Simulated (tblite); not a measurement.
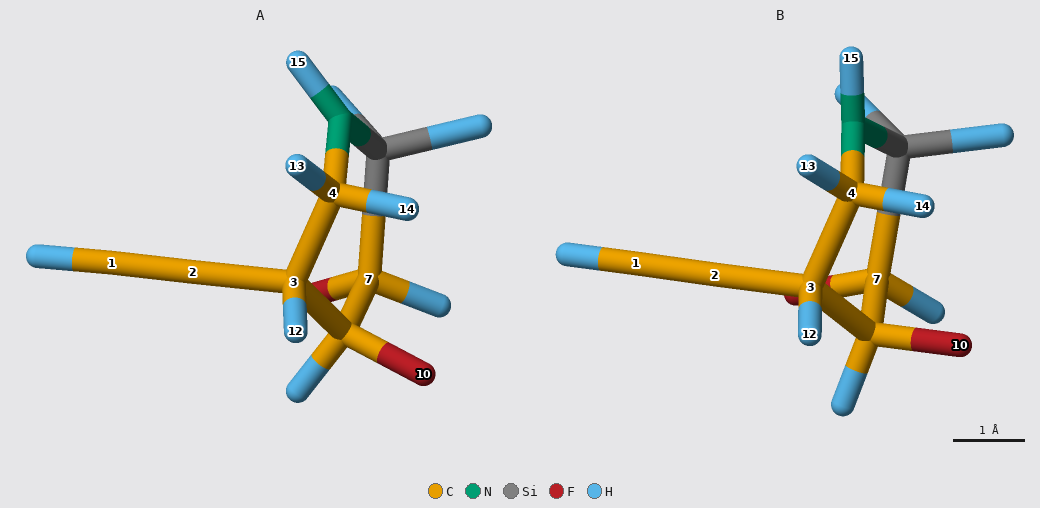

Two geometries of C6H9F2NSi, drawn at one scale. One is the start of a relaxation, the other its converged end. The picture is a stick view, seen from a free direction.

Level of theory: tblite 0.8.0, GFN2-xTB geometry optimisation, gas phase. 

Question: Which of the two is the end point?

Answer: Structure B is the relaxed one. The largest move after the best rigid fit is that of an H atom, 0.51 Å. By element the largest moves are H 0.51 Å, F 0.48 Å, C 0.22 Å, N 0.15 Å, Si 0.05 Å. Near-neighbour distances that change, for instance: C–Si 1.845 → 1.919 Å, C–C 1.468 → 1.536 Å, C–H 1.140 → 1.094 Å, N–Si 1.756 → 1.712 Å. Bond angles that change, for instance: N–Si–H 107.0° → 116.1°, H–Si–H 106.1° → 113.2°, C–N–Si 116.1° → 123.1°. Among other motions, torsion angles change about C–C by about 25°. After 97 geometry steps the energy has fallen by 14.1 kcal/mol.

The GFN2-xTB geometry optimisation behind this (19 atoms in its input) needed 1.4 s of wall time on one thread of Arm Neoverse N1, with a peak memory of 0.18 GiB. The host was shared, so the time is rough.
